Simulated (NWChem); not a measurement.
SiSbNH₅Cl: single-point calculation

SiSbNH₅Cl, computed with r2SCAN/3-21G, RKS (NWChem 7.3.0).

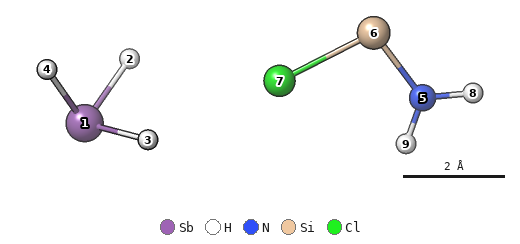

Figure 1. The structure as given in the input (ball-and-stick view, seen on its broad side; atoms are numbered from 1 in the order of the input). Sticks mark near contacts. Bond lengths as drawn: Cl–Si 2.10 Å, H–N 1.01 Å, H–Sb 1.71 Å and N–Si 1.70 Å.

The input
```
start mol
title "ClH5NSbSi r2SCAN"
memory stack 880 mb heap 220 mb global 1100 mb

geometry noautosym nocenter noautoz
Sb    0.456280   -0.309780   -0.464500
H     0.843880    0.072220    1.153900
H    -1.039120   -0.984380    0.008900
H    -0.261030    1.221920   -0.698300
N    -1.803450   -3.550000    4.987760
Si   -1.898690   -1.856440    4.866480
Cl   -1.139200   -1.651880    2.914660
H    -2.096490   -4.028940    5.826130
H    -1.465580   -4.177540    4.272650
end

basis "ao basis" spherical bse
Sb library 3-21G
H library 3-21G
N library 3-21G
Si library 3-21G
Cl library 3-21G
end

dft
xc r2scan
grid fine
convergence energy 1e-08
maxiter 100
mulliken
noprint "final vectors analysis"
end

task dft energy
```

Hardware: 1 thread of Intel Xeon (Sapphire Rapids), 16 GiB of memory available, shared host.

Command:
```bash
nwchem mol.nw > mol.out
```

What the program printed
```
Northwest Computational Chemistry Package (NWChem) 7.3.0
             --------------------------------------------------------

           Job information
           ---------------

    nwchem branch   = 7.3.0
    use scalapack   = T
    input           = mol.nw
    prefix          = mol.
    data base       = ./mol.db
    status          = startup
    nproc           =        1

           Memory information
           ------------------

    heap     =     28835836 doubles =      220.0 Mbytes
    stack    =    115343361 doubles =      880.0 Mbytes
    global   =    144179200 doubles =     1100.0 Mbytes (distinct from heap & stack)
    total    =    288358397 doubles =     2200.0 Mbytes
    verify   = yes
    hardfail = no

           Directory information
           ---------------------

  0 permanent = .
  0 scratch   = .

                                NWChem Input Module
                                -------------------

                                 ClH5NSbSi r2SCAN
                                 ----------------

 Scaling coordinates for geometry "geometry" by  1.889725989
 (inverse scale =  0.529177249)

                             Geometry "geometry" -> ""
                             -------------------------

 Output coordinates in angstroms (scale by  1.889725989 to convert to a.u.)

  No.       Tag          Charge          X              Y              Z
 ---- ---------------- ---------- -------------- -------------- --------------
    1 Sb                  51.0000     0.45628000    -0.30978000    -0.46450000
    2 H                    1.0000     0.84388000     0.07222000     1.15390000
    3 H                    1.0000    -1.03912000    -0.98438000     0.00890000
    4 H                    1.0000    -0.26103000     1.22192000    -0.69830000
    5 N                    7.0000    -1.80345000    -3.55000000     4.98776000
    6 Si                  14.0000    -1.89869000    -1.85644000     4.86648000
    7 Cl                  17.0000    -1.13920000    -1.65188000     2.91466000
    8 H                    1.0000    -2.09649000    -4.02894000     5.82613000
    9 H                    1.0000    -1.46558000    -4.17754000     4.27265000

      Atomic Mass
      -----------

      Sb               120.903800
      H                  1.007825
      N                 14.003070
      Si                27.976930
      Cl                34.968850

 Effective nuclear repulsion energy (a.u.)     407.5378291472

            Nuclear Dipole moment (a.u.)
            ----------------------------
        X                 Y               Z
 ---------------- ---------------- ----------------
   -74.3045360970  -193.9191834002   263.5563797643

            XYZ format geometry
            -------------------
     9
 geometry
 Sb                    0.45628000    -0.30978000    -0.46450000
 H                     0.84388000     0.07222000     1.15390000
 H                    -1.03912000    -0.98438000     0.00890000
 H                    -0.26103000     1.22192000    -0.69830000
 N                    -1.80345000    -3.55000000     4.98776000
 Si                   -1.89869000    -1.85644000     4.86648000
 Cl                   -1.13920000    -1.65188000     2.91466000
 H                    -2.09649000    -4.02894000     5.82613000
 H                    -1.46558000    -4.17754000     4.27265000

 ==============================================================================
                                internuclear distances
 ------------------------------------------------------------------------------
       center one      |      center two      | atomic units |  angstroms
 ------------------------------------------------------------------------------
    2 H                |   1 Sb               |     3.22661  |     1.70745
    3 H                |   1 Sb               |     3.22663  |     1.70746
    4 H                |   1 Sb               |     3.22657  |     1.70743
    6 Si               |   5 N                |     3.21360  |     1.70057
    7 Cl               |   6 Si               |     3.97664  |     2.10435
    8 H                |   5 N                |     1.90677  |     1.00902
    9 H                |   5 N                |     1.90792  |     1.00963
 ------------------------------------------------------------------------------
                         number of included internuclear distances:          7
 ==============================================================================

 ==============================================================================
                                 internuclear angles
 ------------------------------------------------------------------------------
        center 1       |       center 2       |       center 3       |  degrees
 ------------------------------------------------------------------------------
    2 H                |   1 Sb               |   3 H                |    91.40
    2 H                |   1 Sb               |   4 H                |    91.40
    3 H                |   1 Sb               |   4 H                |    91.40
    6 Si               |   5 N                |   8 H                |   121.04
    6 Si               |   5 N                |   9 H                |   125.96
    8 H                |   5 N                |   9 H                |   113.00
    5 N                |   6 Si               |   7 Cl               |    98.21
 ------------------------------------------------------------------------------
                            number of included internuclear angles:          7
 ==============================================================================

                      Basis "ao basis" -> "" (spherical)
                      -----
  [basis functions not shown]

 Summary of "ao basis" -> "" (spherical)
 ------------------------------------------------------------------------------
       Tag                 Description            Shells   Functions and Types
 ---------------- ------------------------------  ------  ---------------------
 Sb                          3-21G                  13       31   6s5p2d
 H                           3-21G                   2        2   2s
 N                           3-21G                   5        9   3s2p
 Si                          3-21G                   7       13   4s3p
 Cl                          3-21G                   7       13   4s3p

                                 NWChem DFT Module
                                 -----------------

                                 ClH5NSbSi r2SCAN

 Summary of "ao basis" -> "ao basis" (spherical)
 ------------------------------------------------------------------------------
       Tag                 Description            Shells   Functions and Types
 ---------------- ------------------------------  ------  ---------------------
 Sb                          3-21G                  13       31   6s5p2d
 H                           3-21G                   2        2   2s
 N                           3-21G                   5        9   3s2p
 Si                          3-21G                   7       13   4s3p
 Cl                          3-21G                   7       13   4s3p

  Caching 1-el integrals
  itol2e modified to match energy
  convergence criterion.
  tol_rho modified to match energy
  convergence criterion.

            General Information
            -------------------
          SCF calculation type: DFT
          Wavefunction type:  closed shell.
          No. of atoms     :     9
          No. of electrons :    94
           Alpha electrons :    47
            Beta electrons :    47
          Charge           :     0
          Spin multiplicity:     1
          Use of symmetry is: off; symmetry adaption is: off
          Maximum number of iterations: 100
          AO basis - number of functions:    76
                     number of shells:    42
          Convergence on energy requested:  1.00D-08
          Convergence on density requested:  1.00D-05
          Convergence on gradient requested:  5.00D-04

              XC Information
              --------------
                      r^2SCAN Method XC Functional
               r^2SCAN metaGGA Exchange Functional  1.000
                     r^2SCAN Correlation Potential  1.000

             Grid Information
             ----------------
          Grid used for XC integration:  fine
          Radial quadrature: Mura-Knowles
          Angular quadrature: Lebedev.
          Tag              B.-S. Rad. Rad. Pts. Rad. Cut. Ang. Pts.
          ---              ---------- --------- --------- ---------
          Sb                  1.45      141          15.0       974
          H                   0.35       60          18.0       590
          N                   0.65       70          16.0       590
          Si                  1.10      123          15.0       770
          Cl                  1.00      123          12.0       770
          Grid pruning is: on
          Number of quadrature shells:   757
          Spatial weights used:  Erf1

          Convergence Information
          -----------------------
          Convergence aids based upon iterative change in
          total energy or number of iterations.
          Levelshifting, if invoked, occurs when the
          HOMO/LUMO gap drops below (HL_TOL):  1.00D-02
          DIIS, if invoked, will attempt to extrapolate
          using up to (NFOCK): 10 stored Fock matrices.

                    Damping( 0%)  Levelshifting(0.5)       DIIS
                  --------------- ------------------- ---------------
          dE  on:    start            ASAP                start
          dE off:    2 iters        100 iters           100 iters

      Screening Tolerance Information
      -------------------------------
          Density screening/tol_rho:  1.00D-11
          AO Gaussian exp screening on grid/accAOfunc:  18
          CD Gaussian exp screening on grid/accCDfunc:  20
          XC Gaussian exp screening on grid/accXCfunc:  20
          Schwarz screening/accCoul:  1.00D-09

      Superposition of Atomic Density Guess
      -------------------------------------

 Sum of atomic energies:       -7086.75404272

      Non-variational initial energy
      ------------------------------

 Total energy =   -7087.671645
 1-e energy   =  -10585.985491
 2-e energy   =    3090.776017
 HOMO         =      -0.258569
 LUMO         =      -0.007896

   Time after variat. SCF:      0.5

     ---------------------------------------------
      Total Density - Mulliken Population Analysis
     ---------------------------------------------

    Atom       Charge   Shell Charges
 -----------   ------   -------------------------------------------------------
    1 Sb  51    50.79   2.00  2.00  6.00  2.00  6.00  2.00  5.95  0.90  1.69  0.87  1.40 10.00  9.99
    2 H    1     1.07   0.36  0.71
    3 H    1     1.07   0.36  0.71
    4 H    1     1.07   0.36  0.71
    5 N    7     8.23   1.99  0.40  1.94  1.29  2.61
    6 Si  14    12.97   2.00  1.98  5.85  0.80  0.86  1.01  0.46
    7 Cl  17    17.62   2.00  1.96  5.91  1.14  3.15  0.88  2.59
    8 H    1     0.59   0.36  0.23
    9 H    1     0.60   0.36  0.23
   Time prior to 1st pass:      0.5

 Grid_pts file          = ./mol.gridpts.0
 Record size in doubles =  12289        No. of grid_pts per rec  =   3070
 Max. records in memory =    265        Max. recs in file   = *********

 Grid integrated density:      94.000017423654
 Requested integration accuracy:   0.10E-06

           Memory utilization after 1st SCF pass:
           Heap Space remaining (MW):        0.00                1675
          Stack Space remaining (MW):      115.34           115342724

   convergence    iter        energy       DeltaE   RMS-Dens  Diis-err    time
 ---------------- ----- ----------------- --------- --------- ---------  ------
 d= 0,ls=0.0,diis     1  -7091.3476840295 -7.50D+03  1.50D-02  4.90D-01     2.9
 Grid integrated density:      94.000016856415
 Requested integration accuracy:   0.10E-06
 d= 0,ls=0.0,diis     2  -7091.2901386229  5.75D-02  1.12D-02  7.57D-01     4.3
 Grid integrated density:      94.000016801170
 Requested integration accuracy:   0.10E-06
 d= 0,ls=0.0,diis     3  -7091.3838297553 -9.37D-02  3.93D-03  1.34D-01     5.5
 Grid integrated density:      94.000016927449
 Requested integration accuracy:   0.10E-06
 d= 0,ls=0.0,diis     4  -7091.3982752372 -1.44D-02  2.00D-03  1.79D-02     6.6
 d= 0,ls=0.0,diis     5  -7091.4012176691 -2.94D-03  3.27D-04  2.82D-04     7.9
  Resetting Diis
 d= 0,ls=0.0,diis     6  -7091.4012668013 -4.91D-05  7.05D-05  1.51D-05     9.3
 d= 0,ls=0.0,diis     7  -7091.4012700484 -3.25D-06  1.23D-05  1.74D-07    10.6
 d= 0,ls=0.0,diis     8  -7091.4012700240  2.44D-08  6.90D-06  3.81D-07    12.0
 d= 0,ls=0.0,diis     9  -7091.4012700735 -4.95D-08  1.96D-06  2.01D-08    13.3
 d= 0,ls=0.0,diis    10  -7091.4012700766 -3.09D-09  5.91D-07  1.40D-09    14.6

         Total DFT energy =    -7091.401270076565
      One electron energy =   -10589.850454169766
           Coulomb energy =     3314.763260665521
    Exchange-Corr. energy =     -223.851905719509
 Nuclear repulsion energy =      407.537829147189

 Numeric. integr. density =       94.000007279974

     Total iterative time =     14.1s

     ---------------------------------------------
      Total Density - Mulliken Population Analysis
     ---------------------------------------------

    Atom       Charge   Shell Charges
 -----------   ------   -------------------------------------------------------
    1 Sb  51    50.71   2.00  2.00  6.00  2.00  5.99  2.00  5.95  0.99  1.88  0.81  1.10 10.00  9.99
    2 H    1     1.09   0.40  0.69
    3 H    1     1.09   0.40  0.69
    4 H    1     1.11   0.41  0.70
    5 N    7     7.95   1.99  0.38  1.85  1.32  2.42
    6 Si  14    13.30   2.00  1.98  5.84  0.83  1.20  0.97  0.49
    7 Cl  17    17.46   2.00  1.95  5.89  1.13  3.06  0.94  2.48
    8 H    1     0.65   0.44  0.21
    9 H    1     0.65   0.44  0.21

     -------------------------------------------
      Total Density - Lowdin Population Analysis
     -------------------------------------------

    Atom       Charge   Shell Charges
 -----------   ------   -------------------------------------------------------
    1 Sb  51    50.78   2.00  2.00  6.00  1.98  5.97  1.98  5.73  0.92  1.86  0.75  1.60 10.00  9.99
    2 H    1     1.07   0.43  0.65
    3 H    1     1.07   0.42  0.64
    4 H    1     1.08   0.43  0.66
    5 N    7     7.51   1.98  0.50  1.82  0.82  2.40
    6 Si  14    13.64   2.00  1.97  5.77  0.80  1.27  0.89  0.95
    7 Cl  17    17.29   2.00  1.95  5.84  1.03  2.97  0.88  2.61
    8 H    1     0.78   0.44  0.34
    9 H    1     0.78   0.44  0.34

 center of mass
 --------------
 x =  -0.62490775 y =  -1.90773034 z =   2.44399772

 moments of inertia (a.u.)
 ------------------
        4495.024141056359        -659.580058193404        1631.590786919433
        -659.580058193404        4472.396629284123        1532.678935829587
        1631.590786919433        1532.678935829587        1474.168098069633

     Multipole analysis of the density
     ---------------------------------

     L   x y z        total         alpha         beta         nuclear
     -   - - -        -----         -----         ----         -------
     0   0 0 0     -0.000000    -47.000000    -47.000000     94.000000

     1   1 0 0     -0.387563     36.958486     36.958486    -74.304536
     1   0 1 0     -1.257542     96.330820     96.330820   -193.919183
     1   0 0 1      1.057848   -131.249266   -131.249266    263.556380

     2   2 0 0    -45.838310   -227.042186   -227.042186    408.246062
     2   1 1 0      6.051627   -236.734228   -236.734228    479.520082
     2   1 0 1     -2.743166    493.060868    493.060868   -988.864901
     2   0 2 0    -33.103732   -416.333146   -416.333146    799.562560
     2   0 1 1    -16.173076    647.272059    647.272059  -1310.717194
     2   0 0 2    -34.669405  -1294.244549  -1294.244549   2553.819693

 Task  times  cpu:       14.6s     wall:       14.6s
 Total times  cpu:       14.6s     wall:       14.6s
```

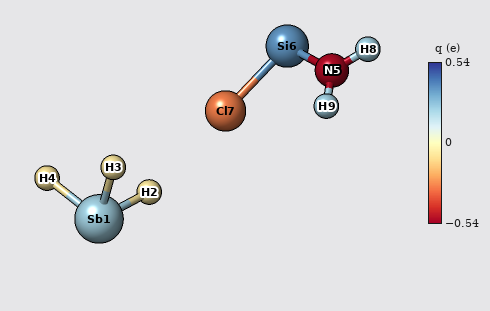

Figure 2. Löwdin charges, as the colour of each atom (ball-and-stick view, seen at a tilt; atoms are numbered from 1 in the order of the input). By element: Sb +0.22, H −0.08 to +0.22, N −0.51, Si +0.36 and Cl −0.29 e.

Summary

```tsv
quantity	value
outcome	converged
total energy	−7091.401270 hartree
basis functions	76
dipole moment	4.29 D
wall time	16 s
peak memory	0.12 GiB
```
